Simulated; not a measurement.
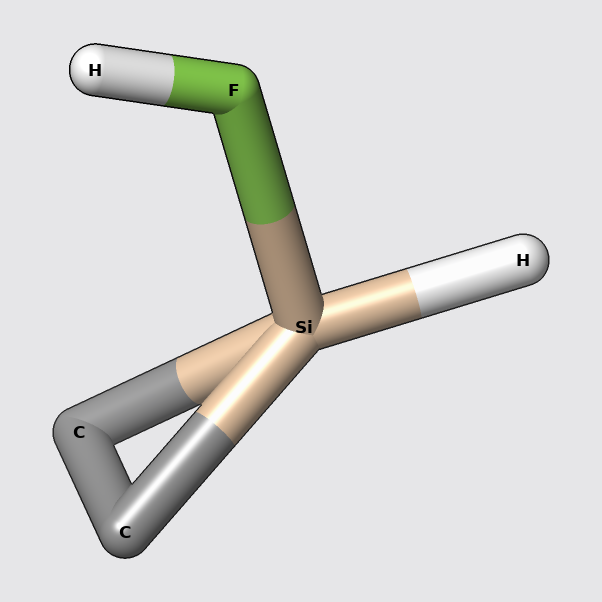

A stick model of a molecule. Every bond is drawn as one stick, whatever its order.

The species has charge +1 and is a spin singlet. Computed geometry: PBE0-D4/def2-TZVP optimisation. No frequency run is at hand to confirm it as a minimum.

Describe the molecule.

It has 6 atoms: 2 carbon, 2 hydrogen, 1 fluorine and 1 silicon (C₂H₂FSi⁺). The point group is Cs. Coordination, clear cases only: 1 F bent.

Cost: the PBE0-D4/def2-TZVP run behind this (6 atoms in its input) took 2.1 min of wall time on 2 threads of Arm Neoverse V2. The host was shared, and the program was a development build.
